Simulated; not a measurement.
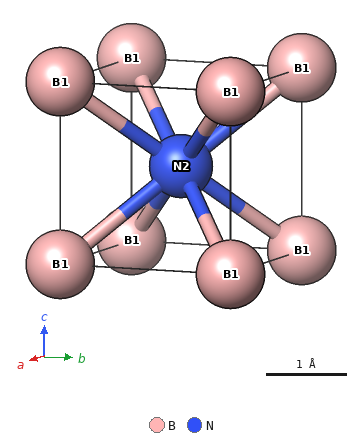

The structure as given in the input (ball-and-stick view of the cell of the calculation, seen slightly off an axis; atoms are numbered from 1 in the order of the input). An atom can appear more than once, as a periodic image. Near neighbours in the periodic cell (some may lie outside the picture): B has 8 N at 2.00 Å; N has 8 B at 2.00 Å.

# BN: Wannier-function calculation

BN (2 atoms in the cell), computed with DFT, PBE, plane waves, PAW, no spin polarisation.

The structure was built on a prototype by a generator. The geometry comes from this level: r2SCAN. Figures and captions count atoms from 1; the log counts them from 0 in places.

### Input
```yaml
crystal:
  lattice:
    - [2.3148041859, 0.0, 0.0]
    - [0.0, 2.3148041859, 0.0]
    - [0.0, 0.0, 2.3148041859]
  atoms:
    - { symbol: B, position: [0.0, 0.0, 0.0] }
    - { symbol: "N", position: [0.5, 0.5, 0.5] }
kpoints:
  mp_grid: { grid: [8, 8, 8] }
  band_path:
    path:
      - [[0.0, 0.0, 0.0], [-2.164491867513e-50, 0.5, 1.105650322943e-68], [0.5, 0.5, 2.773351854243e-35], [0.0, 0.0, 0.0], [0.5, 0.5, 0.5], [-2.164491867513e-50, 0.5, 1.105650322943e-68]]
      - [[0.5, 0.5, 0.5], [0.5, 0.5, 2.773351854243e-35]]
    npoints: 10
hamiltonian:
  xc: pbe
scf:
  occupations: { method: fermi_dirac, width: 0.02 }
  n_extra_bands: 6
output:
  forces: false
  stress: false
  eigenvalues: true
  wannier:
    kmesh: [2, 2, 2]
    projections: [{ species: "N", l: p, shell: 2 }]
    minimise: true
    write_hr: true
    conv_tol: 1.0e-08
    max_iter: 1000
  write_density: true
  write_potential: true
  elf: true
  volumetric_format: npy
```

### File wannier.win
```
! dft wannier90 interface
! projections by site (counted from 0) and shell: 1 2P
! states of the run's bands (counted from 1): combinations of 1-5
! their least projectability: 0.8655
num_bands = 3
num_wann  = 3
num_iter  = 2000
conv_tol = 1e-8
conv_window = 5
guiding_centres = true
write_hr = true

begin unit_cell_cart
Ang
             2.3148041859                      0.0                      0.0
                      0.0             2.3148041859                      0.0
                      0.0                      0.0             2.3148041859
end unit_cell_cart

begin atoms_frac
B                        0.0                      0.0                      0.0
N                        0.5                      0.5                      0.5
end atoms_frac

mp_grid = 2 2 2
```

Machine: 4 threads of Intel Xeon (Granite Rapids), 32 GiB of memory available, shared host.

Launch command:
```bash
dft run input.yaml --threads 4 --pin off --max-ram 3686MiB --backend cpu --events-out ev --progress --plain --runs-dir out
```

### What the program printed
```
scf.n_extra_bands = 6 over 4 filled bands (N_el = 8.0): the run solves 10 bands
Engine: dft, x86_64-unknown-linux-gnu
Pseudopotentials: kind: paw
Pseudopotential: B, paw, valence charge 3, recommended cutoff 420 eV (normal), B.paw
Pseudopotential: N, paw, valence charge 5, recommended cutoff 420 eV (normal), N.paw
Functional definition: PBE
  parameter kappa = 0.804
  parameter beta = 0.06672455060314922
  exchange = pbe_x(kappa = kappa, mu = beta*pi^2/3)
  correlation = pbe_c(beta = beta)
Crystal: 2 atoms, lattice volume = 12.403 Å³
Basis set: ecut = 420 eV, 251 PW (Γ)
Bands: 10, of which v1, the nominal top of the filled ones, is band 4 counted from 1 (3 counted from 0)
Symmetry: 48 space group operations
Space group: Pm-3m (ITA 221), of the structure as read, at distance tolerance 2.3e-5 Å
k-points: 35 of 512
Non-local potential: B, projectors of the file, l = 0: 2, l = 1: 2, l = 2: 1
Non-local potential: N, projectors of the file, l = 0: 2, l = 1: 2, l = 2: 1
PAW form: soft (Blöchl's): semilocal exchange-correlation on the pseudo side does not see the compensation charge
PAW one-centre angular grid: B, 110 points (default); XC on 64 Gauss nodes
PAW one-centre angular grid: N, 110 points (default); XC on 64 Gauss nodes
Initial density: superposition of atomic densities (neutral atoms: chi_scale 0, normalization atom), corrected by the library's trained network
Initial wavefunctions: pseudopotential atomic-orbital guess
Functional: x = pbe(κ = 0.804, μ = 0.2195149727645171), c = pbe(β = 0.06672455060314922)
SCF iter   1: F=—  HF=-534.856125 eV  |F-HF|=—  |Δ(HF+E_count)|=         —  Δρ=6.49e-3  dr2=5.25e-3  ethr=1.77e-3  ⟨swp⟩=4.9  Hψ=1983  notcnv=0
preconditioner: auto → none  [insulator: Δε(μ)=0.160 eV  Ē_g=19.415 eV  σ=0.020 eV  W_gap=0.93  n_scr=0 (ndim 8)  ℏωp=29.8 eV  f_vac=0.000  D(μ)=0.60/eV (n_scr^D=6)  ε∞_Penn≈3.4]
SCF iter   2: F=—  HF=-534.855043 eV  |F-HF|=—  |Δ(HF+E_count)|=   1.08e-3  Δρ=3.38e-3  dr2=1.44e-3  ethr=6.56e-5  ⟨swp⟩=1.4  Hψ=649  notcnv=0  defer=26
SCF iter   3: F=—  HF=-534.854800 eV  |F-HF|=—  |Δ(HF+E_count)|=   2.42e-4  Δρ=2.43e-4  dr2=3.08e-6  ethr=1.80e-5  ⟨swp⟩=2.1  Hψ=443  notcnv=0  defer=36
SCF iter   4: F=—  HF=-534.854798 eV  |F-HF|=—  |Δ(HF+E_count)|=   1.73e-6  Δρ=5.98e-5  dr2=3.77e-7  ethr=3.85e-8  ⟨swp⟩=2.2  Hψ=422  notcnv=0  defer=36
iter 5 did not close the SCF: its close was put off for the readings that it lacked (scf_convergence_deferred on its scf_iter line)
SCF iter   5: F=-534.854798 eV  HF=-534.854798 eV  |F-HF|=2.19e-8  |Δ(HF+E_count)|=   7.17e-8  Δρ=1.67e-5  dr2=3.04e-8  ethr=4.72e-9  ⟨swp⟩=1.0  Hψ=294  notcnv=0  defer=36
SCF iter   6: F=-534.854798 eV  HF=-534.854798 eV  |F-HF|=3.37e-10  |Δ(HF+E_count)|=   5.85e-9  Δρ=2.08e-6  dr2=4.76e-10  ethr=3.80e-10  ⟨swp⟩=3.4  Hψ=1264  notcnv=0
SCF 1 converged in 6 iterations: F = -534.854798 eV  dr2 = 4.76e-10
  greatest PAW one-centre occupation: 0.839 electrons in one spin orbital (limit 2), on the N atom at site 1 (counted from 0), in its partial waves of l = 0
NSCF: frozen V_eff on 62 k-points
NSCF: frozen V_eff on 6 k-points
the Wannier pass solved 6 of the 8 points of its mesh, and has the states at the others by symmetry: states obtained by the crystal's operations at points that were solved too leave a residual of 3.82e-13 eV (read by the count's bands and the next), within 1.11e-5 eV
NSCF: frozen V_eff on 6 k-points
the Wannier pass solved 6 of the 8 points of its mesh, and has the states at the others by symmetry: states obtained by the crystal's operations at points that were solved too leave a residual of 3.82e-13 eV (read by the count's bands and the next), within 1.11e-5 eV
SCF converged after 6 iterations
Free energy (F): -534.854798 eV
Harris-Foulkes:  -534.854798 eV  (|F-HF|=3.37e-10)
Internal energy: -534.853943 eV  (E = F + TS)
E sigma→0 (E₀):  -534.854371 eV
Entropy (-TS):   -0.000855 eV (-0.428 meV/atom)
Fermi energy:    12.840509 eV
--- Per-component energies (eV) ---
  E_band       = 37.286568
  E_kinetic    = 171.484108
  E_local      = -130.235619  (includes V_loc(G=0)·N_el)
  E_nonlocal   = 58.648979
  E_hartree    = 35.134938
  E_xc         = -90.681336
  E_vxc        = -112.715232  (∫ρ·V_xc dr)
  E_paw        = -204.327937  (= ΣΔE_a)
  E_vpaw       = -20.165862  (= ΣTr[D̂ρ^β])
  E_aug_tail   = 0.000088  (compensation charges beyond the density's cutoff)
  E_ewald      = -374.877164
  E_smearing   = -0.000855  (= −TS)
  E_closure    = 0.000000  (closes the sum)
  Σ components = -534.854798   (vs F -534.854798, Δ=0.00e0)
--- Band table (eV; the first three rows and the last of 35) ---
  k-point 0: bands = ["-8.4852", "10.6046", "10.6046", "10.6046", "14.2819", "23.7698", "23.7698", "23.7698", "24.8404", "24.8404"]
  k-point 1: bands = ["-8.1518", "8.4468", "10.8854", "10.8854", "15.1306", "22.7060", "23.2899", "23.2899", "25.2743", "27.6447"]
  k-point 2: bands = ["-7.1808", "4.8569", "11.6678", "11.6678", "16.0017", "21.5539", "21.9936", "21.9936", "26.5751", "32.9523"]
  k-point 34: bands = ["1.7321", "7.8038", "7.8038", "7.8038", "11.2787", "11.2787", "11.2787", "15.8498", "40.8288", "40.8288"]
Wannier search: line search 1 of at most 1000: gauge-dependent spread (as the search counts it) 0.0000000 Å², largest recent change 8.6e-21 Å² and fall left 7.4e-22 Å² against conv_tol 1.0e-8 Å², 0 stops escaped
```

### File rho_z.tsv
```
# z_ang	rho[e/angstrom^3]
# format = dft-planar-average/11
# lattice	2.314804186	0.000000000	0.000000000
# lattice	0.000000000	2.314804186	0.000000000
# lattice	0.000000000	0.000000000	2.314804186
# sites	2
# site	5	0.000000000	0.000000000	0.000000000
# site	7	1.157402093	1.157402093	1.157402093
0.000000	3.818110e-1
0.144675	3.962485e-1
0.289351	4.361283e-1
0.434026	4.992437e-1
0.578701	5.935311e-1
0.723376	7.247305e-1
0.868052	8.638455e-1
1.012727	9.597030e-1
1.157402	9.910306e-1
1.302077	9.597030e-1
1.446753	8.638455e-1
1.591428	7.247305e-1
1.736103	5.935311e-1
1.880778	4.992437e-1
2.025454	4.361283e-1
2.170129	3.962485e-1
```

### File v_z.tsv
```
# z_ang	v_es[eV]	v_tot[eV]
# format = dft-planar-average/11
# xc	pbe
# density_cutoff_ev	1680
# datasets	B=:simpson_from_first_knot:soft	N=:simpson_from_first_knot:soft
# lattice	2.314804186	0.000000000	0.000000000
# lattice	0.000000000	2.314804186	0.000000000
# lattice	0.000000000	0.000000000	2.314804186
# sites	2
# site	5	0.000000000	0.000000000	0.000000000
# site	7	1.157402093	1.157402093	1.157402093
0.000000	-1.652835e0	-1.383319e1
0.144675	-8.445286e-1	-1.298076e1
0.289351	1.384579e0	-1.084859e1
0.434026	4.081374e0	-8.545147e0
0.578701	5.384390e0	-7.789122e0
0.723376	4.493087e0	-9.164275e0
0.868052	2.316403e0	-1.165224e1
1.012727	3.862368e-1	-1.376145e1
1.157402	-3.418546e-1	-1.454646e1
1.302077	3.862368e-1	-1.376145e1
1.446753	2.316403e0	-1.165224e1
1.591428	4.493087e0	-9.164275e0
1.736103	5.384390e0	-7.789122e0
1.880778	4.081374e0	-8.545147e0
2.025454	1.384579e0	-1.084859e1
2.170129	-8.445286e-1	-1.298076e1
```

### File wannier.spreads.toml
```
omega_i_ang2 = 2.1184177825114014
omega_d_ang2 = 0.0000000000000000000000004491405937011952
omega_od_ang2 = 0.000000000000000000050291051967903137
omega_total_ang2 = 2.1184177825114014
least_projectability = 0.8654797094846446
b_vectors_match_mmn = true
n_iter = 5
converged = true
rejected_fitted_steps = 0

[[wannier]]
r = [1.1574020929500082, 1.157402092949997, 1.1574020929499975]
spread = 0.7061392608092909

[[wannier]]
r = [1.1574020929499997, 1.157402092949997, 1.1574020929500017]
spread = 0.706139260821276

[[wannier]]
r = [1.1574020929500006, 1.1574020929500004, 1.157402092949999]
spread = 0.7061392608808372

[[curvature_check]]
after_line_search = 5
omega_tilde_before_ang2 = 5.029150110849684e-20
krylov_steps = 9
lowest_ritz_value_ang2 = 0.5455043571567973
residual_ang2 = 3.359205775317051e-11
settled = true
outcome = "no-negative-curvature"
```

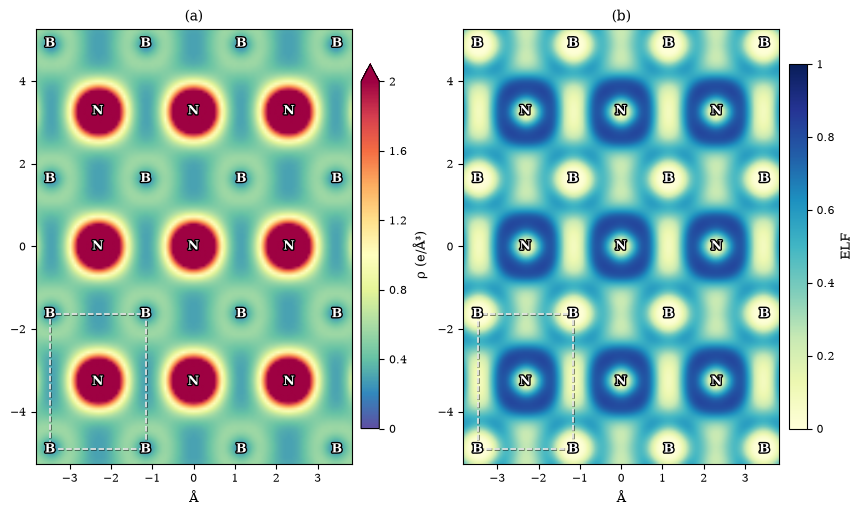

(a) valence pseudo-density; (b) electron localisation function on the (110) plane of the conventional cell. Atoms in the plane: B and N. Away from the nuclei the density in this plane falls to 0.29 e/Å³ at its lowest. The fields are those of the smooth PAW valence density.

### Summary

- outcome: converged
- space group (tolerance 0.01 Å): Pm-3m (221)
- electrons treated: 8
- free energy: −534.8548 eV
- total spread of the Wannier functions: 2.118 Å²
- Fermi energy: 12.841 eV
- band gap: none (metallic)
- peak memory: 0.32 GiB

Settings chosen away from the usual ones: mesh.

The run behind this (2 atoms in its input) took 0.24 s on 4 threads of Intel Xeon 6975P-C (Granite Rapids). The machine was shared, so the time is rough. The program was a development build.
